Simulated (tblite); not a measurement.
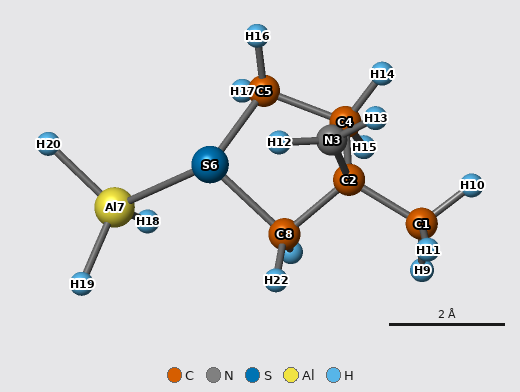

Fig. 1: The starting structure (ball-and-stick view, seen at a tilt; atoms are numbered from 1 in the order of the input). Sticks mark near contacts.

C5H14AlNS: geometry relaxation

- system: C5H14AlNS
- method: GFN2-xTB geometry optimisation, gas phase (tblite 0.8.0)

It belongs to a series of runs on one base structure; here: constitutional isomer.

## Input
```
{"job": {"kind": "relax", "xc": "GFN2-xTB", "basis": "xTB"}, "charge": 0, "multiplicity": 1}
C     -2.290000     0.951900    -0.488000
C     -1.134300     0.268300     0.150800
N     -1.231300     0.108500     1.560400
C     -0.855500    -1.104600    -0.430500
C      0.472700    -1.585600     0.153000
S      1.276400    -0.060000     0.627100
Al     3.284600     0.184700    -0.269700
C      0.144400     1.019600    -0.233200
H     -2.013400     1.397800    -1.472500
H     -3.154300     0.264200    -0.591100
H     -2.625500     1.769100     0.202700
H     -0.449400     0.325100     2.149600
H     -2.155800    -0.041400     1.984600
H     -1.633400    -1.779900    -0.020600
H     -0.866700    -1.082100    -1.526100
H      0.360000    -2.266500     1.009700
H      1.122500    -1.994000    -0.665400
H      3.154100    -0.182800    -1.822000
H      3.776900     1.693300    -0.033700
H      4.294400    -0.806200     0.496200
H      0.347600     0.892700    -1.306400
H      0.165400     2.047200     0.123500
```

The first line tells a small driver script what to run in tblite; the rest is the geometry in Å.

Run on 1 CPU thread, shared host.

Command:
```bash
OMP_NUM_THREADS=1 python <driver script> task.json out
```

## The program's output
```
step      E/eV     max force
  0    -681.81011    3.628
  1    -682.21652    2.622
  2    -682.50904    1.245
  3    -682.63610    0.613
  4    -682.69848    0.711
  5    -682.72901    0.590
  6    -682.75495    0.349
  7    -682.77520    0.397
  8    -682.78906    0.273
  9    -682.79691    0.222
 10    -682.80466    0.267
 11    -682.81521    0.331
 12    -682.82715    0.394
 13    -682.83746    0.278
 14    -682.84472    0.208
 15    -682.85050    0.230
 16    -682.85744    0.281
 17    -682.86576    0.288
 18    -682.87371    0.221
 19    -682.88147    0.207
 20    -682.89080    0.336
 21    -682.90121    0.346
 22    -682.91039    0.260
 23    -682.91766    0.225
 24    -682.92499    0.246
 25    -682.93760    0.500
 26    -682.96128    0.794
 27    -682.98596    0.780
 28    -683.02173    0.374
 29    -683.04669    0.301
 30    -683.05878    0.313
 31    -683.07232    0.374
 32    -683.08416    0.293
 33    -683.09226    0.207
 34    -683.09972    0.161
 35    -683.10527    0.174
 36    -683.11301    0.172
 37    -683.11885    0.179
 38    -683.12539    0.186
 39    -683.13206    0.171
 40    -683.13957    0.233
 41    -683.14702    0.200
 42    -683.15390    0.152
 43    -683.15984    0.179
 44    -683.16569    0.210
 45    -683.17321    0.236
 46    -683.18443    0.277
 47    -683.19909    0.314
 48    -683.21358    0.271
 49    -683.22611    0.241
 50    -683.23371    0.390
 51    -683.24315    0.204
 52    -683.25176    0.264
 53    -683.26253    0.261
 54    -683.26977    0.220
 55    -683.27878    0.350
 56    -683.29019    0.238
 57    -683.30188    0.215
 58    -683.31127    0.220
 59    -683.32043    0.248
 60    -683.33162    0.305
 61    -683.34015    0.518
 62    -683.34837    0.387
 63    -683.35531    0.250
 64    -683.36536    0.224
 65    -683.37133    0.226
 66    -683.37824    0.161
 67    -683.38306    0.207
 68    -683.38720    0.131
 69    -683.39202    0.157
 70    -683.39617    0.164
 71    -683.39981    0.145
 72    -683.40188    0.140
 73    -683.40351    0.073
 74    -683.40459    0.087
 75    -683.40572    0.077
 76    -683.40689    0.075
 77    -683.40815    0.092
 78    -683.40921    0.085
 79    -683.41010    0.075
 80    -683.41072    0.048
 81    -683.41124    0.049
 82    -683.41173    0.056
 83    -683.41231    0.066
 84    -683.41301    0.056
 85    -683.41372    0.051
 86    -683.41426    0.048
 87    -683.41462    0.037
 88    -683.41485    0.033
 89    -683.41500    0.029
 90    -683.41509    0.019
 91    -683.41515    0.016
 92    -683.41521    0.016
 93    -683.41526    0.014
 94    -683.41530    0.011
 95    -683.41532    0.012
 96    -683.41535    0.011
 97    -683.41537    0.010
 98    -683.41541    0.012
 99    -683.41546    0.015
100    -683.41551    0.017
101    -683.41556    0.015
102    -683.41562    0.018
103    -683.41568    0.022
104    -683.41573    0.023
105    -683.41579    0.021
106    -683.41586    0.017
107    -683.41595    0.018
108    -683.41603    0.015
109    -683.41607    0.012
110    -683.41610    0.009
```

## Trajectory as extended XYZ (Å, eV, eV/Å), 5 of the 111 frames kept, from step=0 to step=110
```
22
Properties=species:S:1:pos:R:3:forces:R:3 step=0 energy=-681.81011
C    -2.2900    0.9519   -0.4880   -1.7660   1.0500  -0.0550
C    -1.1343    0.2683    0.1508    0.6300   0.1510  -0.3560
N    -1.2313    0.1085    1.5604   -1.2910  -0.0230   0.9620
C    -0.8555   -1.1046   -0.4305   -0.8640  -1.5330   0.1610
C     0.4727   -1.5856    0.1530    0.2580  -0.4360  -1.5420
S     1.2764   -0.0600    0.6271    0.9740   0.5090   2.1140
Al    3.2846    0.1847   -0.2697    3.3260   0.3000  -1.4170
C     0.1444    1.0196   -0.2332   -0.2020  -0.3730  -0.0210
H    -2.0134    1.3978   -1.4725   -0.3900  -0.4630   0.7840
H    -3.1543    0.2642   -0.5911    0.5030   0.4270  -0.1520
H    -2.6255    1.7691    0.2027    0.2370  -0.4730  -0.7570
H    -0.4494    0.3251    2.1496   -0.3840   0.1880   0.0120
H    -2.1558   -0.0414    1.9846    1.0380   0.3410  -0.4570
H    -1.6334   -1.7799   -0.0206    0.1390   0.1660  -0.6780
H    -0.8667   -1.0821   -1.5261   -0.0180  -0.2150   0.2710
H     0.3600   -2.2665    1.0097    0.2110   0.3760  -0.4190
H     1.1225   -1.9940   -0.6654   -0.5280  -0.2350   0.8200
H     3.1541   -0.1828   -1.8220   -0.5700  -0.0380   0.2660
H     3.7769    1.6933   -0.0337   -0.7080  -0.1630   0.1740
H     4.2944   -0.8062    0.4962   -0.7190  -0.0170   0.1310
H     0.3476    0.8927   -1.3064   -0.1250   0.5810   0.2470
H     0.1654    2.0472    0.1235    0.2500  -0.1210  -0.0880
22
Properties=species:S:1:pos:R:3:forces:R:3 step=28 energy=-683.02173
C    -2.2553    0.9031   -0.5966    0.1000  -0.1240   0.2280
C    -1.1073    0.2731    0.2048   -0.0140  -0.0330   0.1540
N    -1.4443    0.0690    1.6130   -0.0370  -0.2210  -0.1000
C    -0.7945   -1.1254   -0.3929   -0.0590   0.2750   0.0430
C     0.5705   -1.5610    0.1245   -0.1330  -0.1770   0.0070
S     1.4229   -0.1038    0.8142    0.2990   0.0570   0.1350
Al    3.4489    0.1466   -0.5825   -0.0170  -0.1090   0.0810
C     0.2108    1.0397    0.1007   -0.0340   0.1020   0.0120
H    -1.9619    1.0191   -1.6404   -0.1200   0.0230   0.1650
H    -3.0962    0.2147   -0.5219   -0.0620   0.1240  -0.1820
H    -2.5671    1.8663   -0.1953    0.1570  -0.0270  -0.0060
H    -0.8136    0.4628    2.2992   -0.0980   0.0930  -0.3490
H    -2.4088    0.2287    1.8610    0.0800   0.1740  -0.1620
H    -1.6062   -1.7773   -0.0640    0.2820  -0.1890  -0.0860
H    -0.7823   -1.0822   -1.4833   -0.0430   0.0490   0.0640
H     0.4860   -2.2607    0.9415   -0.0270  -0.2160   0.2370
H     1.1970   -1.9923   -0.6490    0.1060  -0.0490  -0.1780
H     2.8887   -0.2545   -1.9938   -0.1540   0.0070   0.0470
H     3.5937    1.6639   -0.2279   -0.0140   0.0640  -0.0230
H     4.2861   -0.9298    0.2093   -0.0940   0.0490  -0.0480
H     0.5145    1.2739   -0.9198   -0.1360  -0.0070  -0.0840
H     0.2081    1.9455    0.6975    0.0170   0.1380   0.0460
22
Properties=species:S:1:pos:R:3:forces:R:3 step=55 energy=-683.27878
C    -2.0682    0.9137   -0.6890   -0.1070   0.1010  -0.0880
C    -1.0684    0.2125    0.2263    0.0690   0.1750   0.0470
N    -1.6921   -0.0379    1.5107    0.1530  -0.0270   0.3140
C    -0.5839   -1.1305   -0.3465   -0.0640   0.0190  -0.0340
C     0.7233   -1.5368    0.3174    0.0790  -0.0020  -0.0140
S     1.4368   -0.0614    1.1305   -0.0600   0.0980  -0.1960
Al    3.0442    0.1322   -0.7429    0.0140  -0.0980  -0.0430
C     0.2258    1.0446    0.3308    0.1440  -0.0040   0.0320
H    -1.7360    0.9160   -1.7209    0.0860  -0.0200  -0.0630
H    -3.0366    0.4237   -0.6416    0.0220  -0.1370   0.0080
H    -2.2067    1.9481   -0.3793    0.0430   0.0080   0.0570
H    -1.0223    0.0487    2.2726   -0.1600  -0.0980  -0.1550
H    -2.4837    0.5640    1.6930    0.1090   0.1230  -0.0170
H    -1.3435   -1.8888   -0.1759   -0.0520  -0.0340  -0.0630
H    -0.4198   -0.9991   -1.4131   -0.0130  -0.0890  -0.1240
H     0.5982   -2.3088    1.0678   -0.0430   0.0080   0.1800
H     1.4485   -1.8785   -0.4260    0.0960  -0.1080  -0.0130
H     1.9937   -0.2253   -1.8917    0.1330   0.0720   0.0540
H     3.4163    1.6451   -0.5659   -0.0970  -0.0260   0.0590
H     4.0177   -1.0103   -0.2310   -0.2000   0.0910  -0.0350
H     0.6229    1.3018   -0.6637   -0.1340   0.0500   0.1390
H     0.1234    1.9466    0.9367   -0.0190  -0.1010  -0.0420
22
Properties=species:S:1:pos:R:3:forces:R:3 step=82 energy=-683.41173
C    -2.0184    0.8966   -0.7580    0.0040  -0.0050   0.0100
C    -1.0455    0.2179    0.2059    0.0020  -0.0280  -0.0080
N    -1.7199   -0.0174    1.4678   -0.0090   0.0090   0.0190
C    -0.5487   -1.1329   -0.3376    0.0060  -0.0280  -0.0020
C     0.7059   -1.5485    0.4221   -0.0060  -0.0030   0.0000
S     1.4620   -0.0290    1.1081    0.0500   0.0190  -0.0160
Al    2.9275    0.1708   -0.8329    0.0040  -0.0470   0.0040
C     0.2272    1.0704    0.3646    0.0000  -0.0020  -0.0130
H    -1.5933    0.9580   -1.7560    0.0080  -0.0040   0.0150
H    -2.9435    0.3284   -0.8001    0.0190  -0.0060   0.0100
H    -2.2437    1.9044   -0.4162   -0.0210  -0.0110   0.0110
H    -1.0653   -0.3692    2.1588   -0.0300  -0.0170  -0.0160
H    -2.1257    0.8375    1.8314    0.0010   0.0000  -0.0310
H    -1.3291   -1.8834   -0.2227   -0.0210   0.0040   0.0140
H    -0.3153   -1.0287   -1.3972    0.0030   0.0370   0.0040
H     0.4920   -2.2065    1.2633   -0.0120   0.0160  -0.0020
H     1.4480   -2.0274   -0.2257   -0.0350   0.0050  -0.0180
H     1.8979   -0.1105   -1.9931   -0.0120  -0.0090   0.0270
H     3.2644    1.6728   -0.5424    0.0150   0.0220   0.0040
H     3.8325   -1.0307   -0.3747    0.0030   0.0370  -0.0070
H     0.5988    1.4309   -0.6020    0.0320   0.0010  -0.0060
H     0.0818    1.9162    1.0350   -0.0030   0.0100   0.0010
22
Properties=species:S:1:pos:R:3:forces:R:3 step=110 energy=-683.41610
C    -2.0171    0.8991   -0.7544    0.0030   0.0010   0.0000
C    -1.0437    0.2210    0.2083   -0.0030   0.0010   0.0030
N    -1.7288   -0.0074    1.4648    0.0060  -0.0010   0.0040
C    -0.5556   -1.1309   -0.3361    0.0010   0.0050   0.0030
C     0.6951   -1.5533    0.4240    0.0050   0.0030   0.0030
S     1.4730   -0.0362    1.0967   -0.0040   0.0000   0.0010
Al    2.9387    0.1696   -0.8386    0.0030  -0.0010  -0.0070
C     0.2354    1.0677    0.3628   -0.0050   0.0000  -0.0020
H    -1.5693    1.0178   -1.7368    0.0000  -0.0020   0.0000
H    -2.9150    0.2939   -0.8410    0.0060   0.0020  -0.0020
H    -2.2967    1.8802   -0.3774   -0.0010   0.0000  -0.0040
H    -1.0975   -0.3978    2.1554    0.0060  -0.0020  -0.0040
H    -2.1055    0.8570    1.8354   -0.0050   0.0030   0.0000
H    -1.3420   -1.8760   -0.2225    0.0000   0.0040  -0.0040
H    -0.3198   -1.0196   -1.3944   -0.0050   0.0030   0.0020
H     0.4739   -2.1989    1.2724    0.0010  -0.0030   0.0010
H     1.4256   -2.0464   -0.2244   -0.0010  -0.0070  -0.0020
H     1.8976   -0.1573   -1.9757   -0.0020   0.0000   0.0030
H     3.2475    1.6850   -0.5746    0.0000   0.0050   0.0000
H     3.8866   -0.9901   -0.3732    0.0000   0.0010   0.0030
H     0.6094    1.4261   -0.6043    0.0000  -0.0050  -0.0060
H     0.0976    1.9160    1.0321   -0.0030  -0.0060   0.0060
```

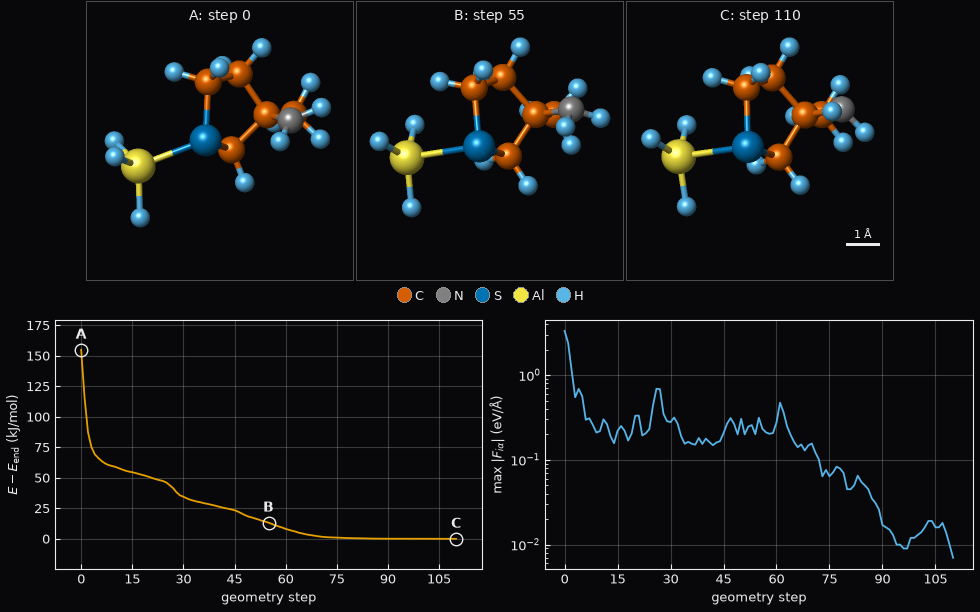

Fig. 2: Frames of the relaxation (ball-and-stick view, seen at a tilt) above the curves, on which the letters mark them (steps are counted from 0).

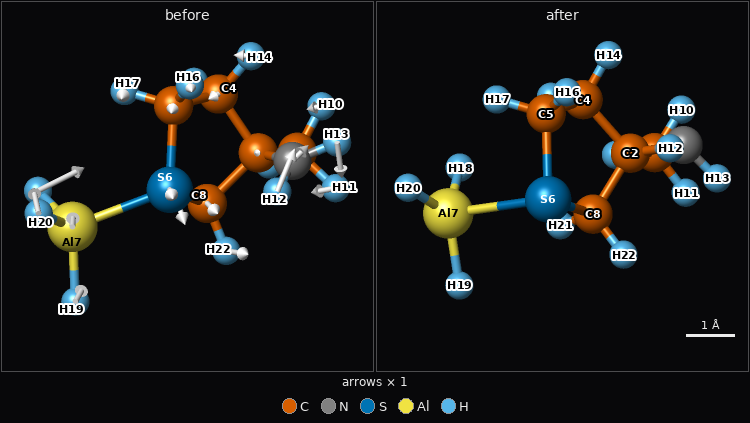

Fig. 3: Before (left) and after (right) the relaxation, at one scale (ball-and-stick view, seen at a tilt). The white arrows give the displacements, at true length. H18 moves most after the best rigid fit: 1.26 Å. By element the largest moves are H 1.26 Å, Al 0.65 Å, C 0.62 Å, N 0.53 Å, S 0.51 Å. Distances before and after: S6–Al7 2.213 → 2.436 Å, C5–S6 1.788 → 1.833 Å, C1–C2 1.487 → 1.528 Å, Al7–H20 1.609 → 1.568 Å. Among the angles that change: C5–S6–Al7 113.2° → 91.9°, Al7–S6–C8 108.3° → 92.2°, S6–Al7–H19 108.8° → 93.8°. After 110 geometry steps the energy has fallen by 155.0 kJ/mol. The largest force component goes from 3.3 to 0.007 eV/Å. (Atoms are counted from 1 in the order of the input.)

## Key numbers

- outcome: converged
- total energy: −683.4161 eV
- wall time: 0.87 s
- peak memory: 0.18 GiB

Hardware used: one thread of Arm Neoverse V2. The machine was shared with other jobs.
